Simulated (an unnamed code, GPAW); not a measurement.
## Ag chain with CO on top of one atom: current against bias, fitted and tested on a withheld row

System: Ag chain with CO on top of one atom, 15 Ag, 1 C and 1 O in the cell. Cell as run: a = 9.000, b = 9.000, c = 39.900 Å, angles 90.0, 90.0, 90.0°, 17 atoms.

Method: unnamed-code plane waves; relaxation of the junction with the lead ends held; PAW set soft_1; GPAW LCAO, PAW setups; Landauer transmission from Green's functions with principal layers (ASE), zero bias (GPAW 26.7.0). Settings shared by all rows: DZP basis, PBE, grid spacing 0.18 Å, smearing width 0.1 eV, energies (-2, 2, 0.025) eV, broadening 0.0001 eV, 1×1×2 SCF mesh, 11 k-points along the leads, period 10.64 Å, temperature 300 K. The run had no spin polarisation, so a magnetic state, which chains and small molecules with open shells often have, wasn't tested. The currents use the zero-bias T(E) throughout, which holds only while the bias is small against the distance to the nearest feature.

Current through one cell, from the zero-bias transmission. not self-consistent under bias; the bias window is split evenly.

Results; the value marked ? is withheld:

| bias (V) | current (μA) |
| --- | --- |
| 0.1 | 7.5 |
| 0.2 | 15.0 |
| 0.5 | 37.3 |
| 1 | 73.7 |
| 1.5 | ? |
| 2 | 145.9 |

**Question.** Choose a law, fit it, and give the withheld current (bias = 1.5 V).

**Law.** With a transmission fixed at zero bias and a window split evenly, the current is odd in the bias: the first term is the conductance and the next ones follow the change of the transmission across the window. In symbols, I = c1 V + c3 V³ + c5 V⁵, with current in μA.

**Fit.** Least squares on 5 rows gives c1 = 74.988, c3 = -1.5497 and c5 = 0.26002.

| bias (V) | computed | fit | computed − fit |
| --- | --- | --- | --- |
| 0.1 | 7.5 | 7.50 | 0.00 |
| 0.2 | 15.0 | 14.99 | 0.01 |
| 0.5 | 37.3 | 37.31 | -0.01 |
| 1 | 73.7 | 73.70 | 0.00 |
| 2 | 145.9 | 145.90 | 0.00 |

In this fit the linear term is a conductance of 0.968 G₀ (G₀ = 77.48 μS).

**Prediction.** At bias = 1.5 V the law predicts 109.23 μA. The computed value is 109.5 μA, 0.27 above the prediction (0.3 % of it). The row lies between fitted rows, so this is an interpolation.

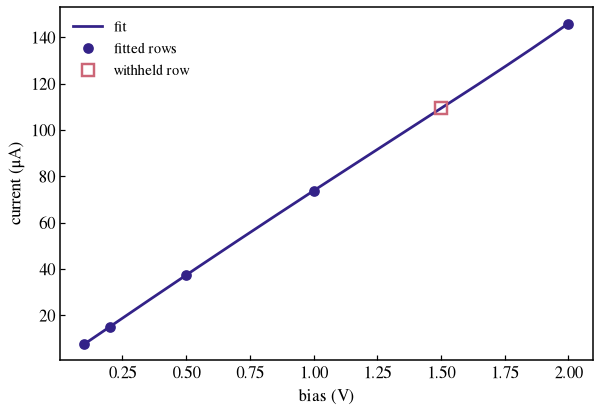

The rows, the fitted law and the withheld row.

The run (GPAW, transmission, PBE, LCAO, Ag15CO, 17 atoms, k-mesh 1×1×2, basis dzp, transverse mesh 1×1) took 4.3 min on 1 thread of Arm Neoverse V2, shared host.

[Hosts, paths, dates, database ids (printed as entryN), source tags and the programs' standing remarks are cut or masked in the printed files.]
